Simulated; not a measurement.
Run report: PBr₃, energy and gradient calculation

PBr₃ (phosphorus tribromide), computed with BLYP/def2-TZVPD, RKS.

The geometry comes from this level: PBE0-D4/def2-TZVP. Figures and captions count atoms from 1; the log counts them from 0 in places.

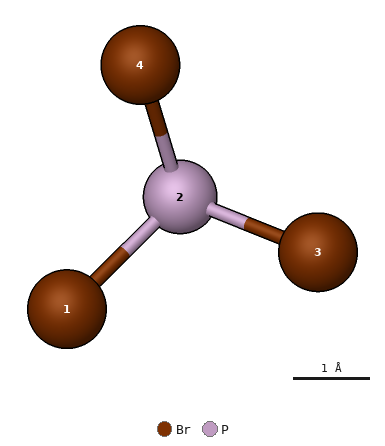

The input geometry (ball-and-stick view, seen at a tilt; atoms are numbered from 1 in the order of the input).

**Input**
```yaml
crystal:
  periodic: [false, false, false]
  atoms:
    - {symbol: Br, position_ang: [-0.187020, 0.461130, 1.938200]}
    - {symbol: P, position_ang: [-0.627950, -0.405170, -0.060820]}
    - {symbol: Br, position_ang: [1.282150, -1.446880, -0.516700]}
    - {symbol: Br, position_ang: [-0.467180, 1.390910, -1.360660]}
basis:
  gaussian:
    orbitals: def2-TZVPD
hamiltonian:
  xc: {name: BLYP}
output:
  forces: true
  orbitals: {seedname: orbitals}
```

Run on 1 thread of Arm Neoverse V2, 24 GiB of memory available, shared host.

Launch command:
```bash
dft run molecule.yaml --threads 1 --pin off --max-ram 3480MiB --events-out events.jsonl --progress --plain --runs-dir runs
```

**Output**
```
Functional definition: BLYP
  name "BLYP"
  parameter beta = 0.0042
  parameter a = 0.04918
  parameter b = 0.132
  parameter c = 0.2533
  parameter d = 0.349
  exchange = b88_x(beta = beta)
  correlation = lyp_c(a = a, b = b, c = c, d = d)
1535 factors; their error is unknown
mean field evaluation 1: about -219431.9295 eV, gradient 1.7e1 eV
mean field evaluation 2: about -219432.0606 eV, gradient 1.0e1 eV
mean field evaluation 4: about -219432.3087 eV, gradient 1.3e0 eV
mean field evaluation 8: about -219432.2974 eV, gradient 1.3e-1 eV
mean field evaluation 16: about -219432.2974 eV, gradient 2.8e-5 eV
mean field -219432.29742811 eV, -8063.9881939296 hartree, gradient 2.8e-5 eV, S^2 0.000000; 0 other end points of the search recorded, 0 dependent functions left out
the calculation of the forces begins
reference -219432.29779021 eV, -8063.9882072367 hartree; 60, 60 occupied and 154, 154 virtual orbitals, 1535 factors
Total energy: -219432.29779021 eV, -8063.9882072367 hartree
Atom 0 at    -0.187020     0.461130     1.938200 Å, force     0.077697     0.295512     0.832557 eV/Å
Atom 1 at    -0.627950    -0.405170    -0.060820 Å, force    -0.732835    -0.473608    -0.072418 eV/Å
Atom 2 at     1.282150    -1.446880    -0.516700 Å, force     0.695776    -0.508428    -0.202331 eV/Å
Atom 3 at    -0.467180     1.390910    -1.360660 Å, force    -0.040637     0.686524    -0.557809 eV/Å
Dipole moment:    -0.064924    -0.041826    -0.006190 e Å
```

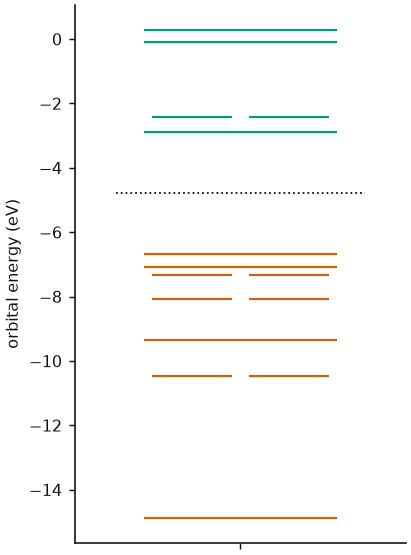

Orbital energies near the frontier; the dotted line parts filled from empty levels, and levels within 0.02 eV of each other stand side by side. Highest filled −6.67 eV, lowest empty −2.89 eV, 3.78 eV apart.

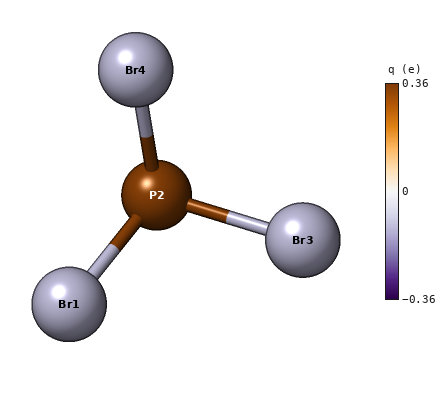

Mulliken charges, as the colour of each atom (ball-and-stick view, seen at a tilt; atoms are numbered from 1 in the order of the input; Mulliken charges depend strongly on the basis). By element: Br −0.11 and P +0.34 e.

**Results in brief**

```tsv
quantity	value
outcome	converged
total energy	−8063.988207 hartree
basis functions	214
largest force	0.887 eV/Å
SCF solution under orbital rotations	stable
HOMO	−6.67 eV
LUMO	−2.89 eV
dipole moment	0.37 D
wall time	12 s
peak memory	0.35 GiB
```
